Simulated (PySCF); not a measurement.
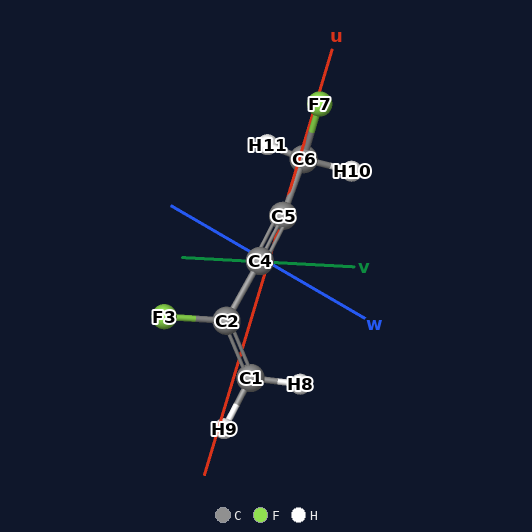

The lines u, v and w are the principal axes of the static dipole polarisability. Geometry: a frame of a GFN2-xTB molecular-dynamics simulation, not a minimum. Method: PBE0/def2-SVPD (PySCF 2.14.0).

**Along which axis is the molecule most polarisable, and along which least?**

Most along u (close to the long direction C1···F7), least along v.

**Give the three principal values.**

u 101.0, v 42.9, w 55.1 bohr³; mean 66.3, anisotropy 53.1 bohr³.

Run time: the TDDFT PBE0/def2-SVPD run behind this (11 atoms in its input) took 44 s (wall time) on one thread (processor not recorded).
